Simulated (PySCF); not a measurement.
**Run report: C₂H₄Cl₂O₂Si, NMR shielding calculation**

System: C₂H₄Cl₂O₂Si, SMILES O=CO[Si@@H](Cl)CCl.
Method: GIAO PBE0/pcSseg-1 NMR shielding, non-relativistic, gas phase (PySCF 2.14.0).

The geometry comes from this level: B3LYP-D3(BJ)/def2-SVP. Figures and captions count atoms from 1; the log counts them from 0 in places.

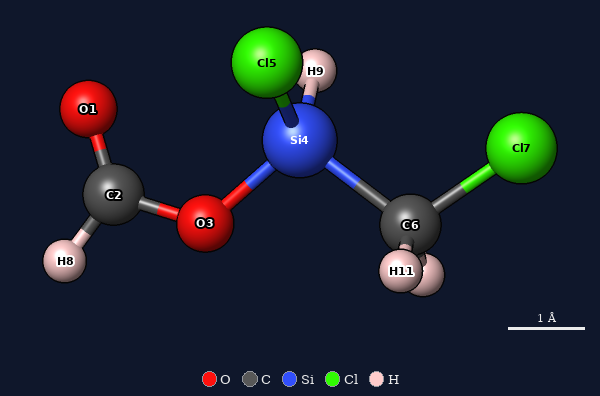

*The input geometry (ball-and-stick view, seen at a tilt; atoms are numbered from 1 in the order of the input).*

Bond lengths as drawn: Cl–Si 2.06 Å, C–Cl 1.81 Å, C–H 1.10 to 1.11 Å, C–O 1.20 to 1.35 Å, C–Si 1.88 Å, H–Si 1.47 Å and O–Si 1.71 Å.

**Key numbers**

| quantity | value |
| --- | --- |
| outcome | converged |
| total energy | −1438.317122 hartree |
| HOMO | −8.63 eV |
| LUMO | −0.72 eV |
| dipole moment | 3.23 D |
| isotropic shielding, O | −153.7 to 94.8 ppm |
| isotropic shielding, C | 20.1 to 149.4 ppm |
| isotropic shielding, Si | 353.1 ppm |
| isotropic shielding, Cl | 908.9 to 934.1 ppm |
| isotropic shielding, H | 23.4 to 28.3 ppm |
| hardware | 1 CPU thread, shared host |
| wall time | 15 s |
| peak memory | 0.76 GiB |

**Input**
```
{"job": {"kind": "nmr", "xc": "PBE0", "basis": "pcSseg-1", "pop": false}, "charge": 0, "multiplicity": 1}
O      2.777967    -0.115859     0.736039
C      2.254352     0.684624     0.014629
O      0.940849     0.705305    -0.278325
Si    -0.166143    -0.437504     0.342259
Cl    -0.449864    -0.097687     2.351391
C     -1.740825    -0.040710    -0.595805
Cl    -2.996950    -1.270871    -0.176895
H      2.782756     1.510356    -0.506765
H      0.307002    -1.813093     0.104826
H     -1.574313    -0.075682    -1.682711
H     -2.129405     0.953792    -0.334609
```

The first line tells a small driver script what to run in PySCF; the rest is the geometry in Å.

Launch command:
```bash
OMP_NUM_THREADS=1 python <driver script> task.json out
```

**Output**
```
coarse grid: 11696 points
cycle   1  E = -1438.0907789706  dE =  9.204e-01  |g| = 9.297e-01  |ddm| = 3.068e+00
cycle   2  E = -1437.7484495964  dE =  3.423e-01  |g| = 1.639e+00  |ddm| = 1.621e+00
cycle   3  E = -1438.2434090200  dE = -4.950e-01  |g| = 2.822e-01  |ddm| = 1.105e+00
cycle   4  E = -1438.2569712985  dE = -1.356e-02  |g| = 8.676e-02  |ddm| = 2.111e-01
cycle   5  E = -1438.2581703425  dE = -1.199e-03  |g| = 2.206e-02  |ddm| = 6.014e-02
cycle   6  E = -1438.2582717079  dE = -1.014e-04  |g| = 4.622e-03  |ddm| = 2.417e-02
cycle   7  E = -1438.2582762122  dE = -4.504e-06  |g| = 1.375e-03  |ddm| = 5.314e-03
final grid: 101744 points
cycle   8  E = -1438.3170975340  dE = -1.499e-05  |g| = 1.223e-02  |ddm| = 1.696e-02
cycle   9  E = -1438.3170564131  dE =  4.112e-05  |g| = 1.938e-02  |ddm| = 1.609e-02
cycle  10  E = -1438.3171212040  dE = -6.479e-05  |g| = 2.405e-03  |ddm| = 1.054e-02
cycle  11  E = -1438.3171221208  dE = -9.168e-07  |g| = 8.300e-04  |ddm| = 1.799e-03
cycle  12  E = -1438.3171222396  dE = -1.188e-07  |g| = 8.704e-05  |ddm| = 4.952e-04
cycle  13  E = -1438.3171222412  dE = -1.652e-09  |g| = 2.849e-05  |ddm| = 1.021e-04
cycle  14  E = -1438.3171222414  dE = -1.762e-10  |g| = 8.185e-06  |ddm| = 2.858e-05
```

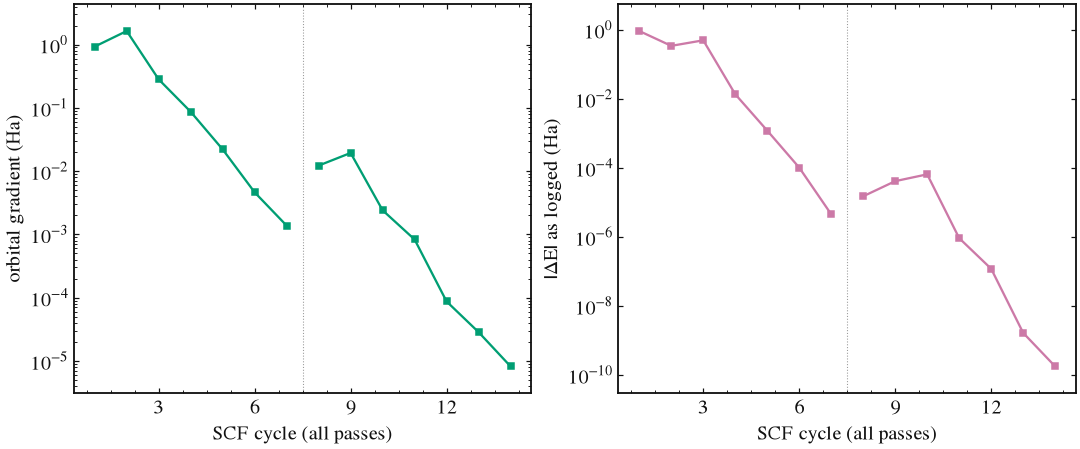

*Convergence of the self-consistent field: orbital gradient and size of the energy change against the SCF cycle. The dotted line marks the change from a coarse to the final integration grid.*

The first 7 cycles use a coarse grid, the final grid takes over at cycle 8, and the field converges after 14 cycles in all.

```
converged SCF energy = -1438.3171222414

GIAO shielding tensors (ppm)
atom      isotropic    diamagn.    paramagn.     s11        s22        s33       span
  0 O     -153.695     400.273    -553.968   -426.948   -283.346    249.207    676.155
  1 C       20.096     244.573    -224.477    -86.565     72.502     74.351    160.915
  2 O       94.822     402.293    -307.471    -45.682    158.173    171.974    217.656
  3 Si     353.138     878.815    -525.677    326.328    356.459    376.627     50.299
  4 Cl     908.856    1148.947    -240.091    791.321    913.244   1022.004    230.683
  5 C      149.434     254.433    -104.999    129.534    139.376    179.392     49.858
  6 Cl     934.148    1144.839    -210.691    815.056    880.826   1106.563    291.507
  7 H       23.443      25.089      -1.646     18.969     23.180     28.179      9.210
  8 H       25.721      28.616      -2.895     22.444     23.921     30.799      8.354
  9 H       28.312      30.035      -1.723     22.085     27.754     35.097     13.011
 10 H       28.241      29.744      -1.503     23.319     27.203     34.199     10.881
```

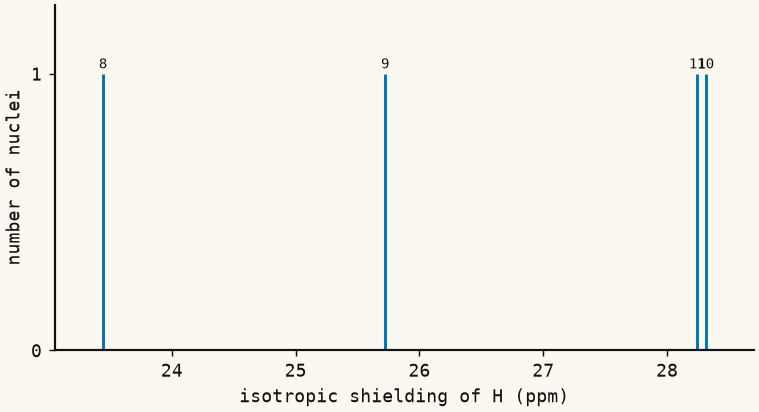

*Isotropic shieldings of the hydrogen nuclei in this fixed geometry, labelled by atom number; shielding grows to the right, so chemical shift grows to the left.*

The least shielded is H8 (23.4 ppm), the most shielded H10 (28.3 ppm).

Hardware: one thread of Arm Neoverse V1. The machine was shared with other jobs.
